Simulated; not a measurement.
# HfO₂: zone-centre modes as displacements

HfO₂, trigonal, space group P3̄m1 (No. 164), a = 3.177 Å and c = 4.558 Å. Drawn are three of the zone-centre modes. The arrows give direction and relative size of each atom's displacement. Modes computed with LDA by linear response (a plane-wave cutoff of 980 eV and 9 × 9 × 4 k-points).

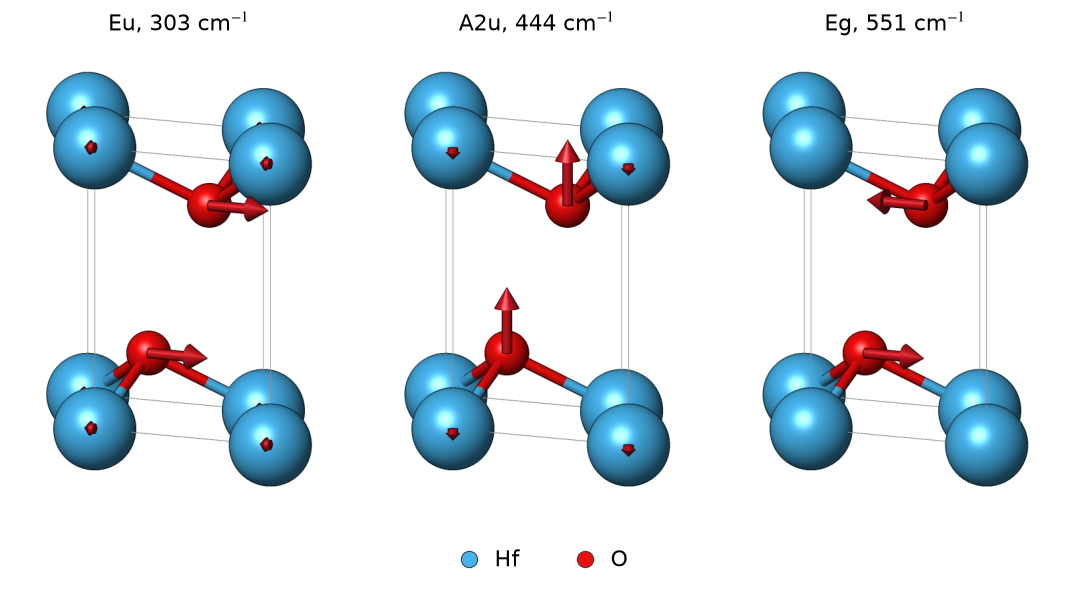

- The Eu mode at 303 cm⁻¹ is twofold, so the motion can also point elsewhere; in it O has 85 % of the kinetic energy.
- The A2u mode at 444 cm⁻¹: O has 85 % of the kinetic energy. It absorbs infrared light.
- The Eg mode at 551 cm⁻¹ is twofold, so the motion can also point elsewhere; in it only O atoms move. It absorbs no infrared light.
- For polar vibrations these are the transverse frequencies; the longitudinal partner, which the crystal's own electric field lifts, lies higher.

This is a hypothetical crystal: its structure was drawn up for calculations, not measured.

Measured cost: 28 s on 8 threads of Arm Neoverse V1, shared host (DFPT phonons, LDA, HfO2, 3 atoms, k-mesh 9×9×4, cutoff 979.6 eV).
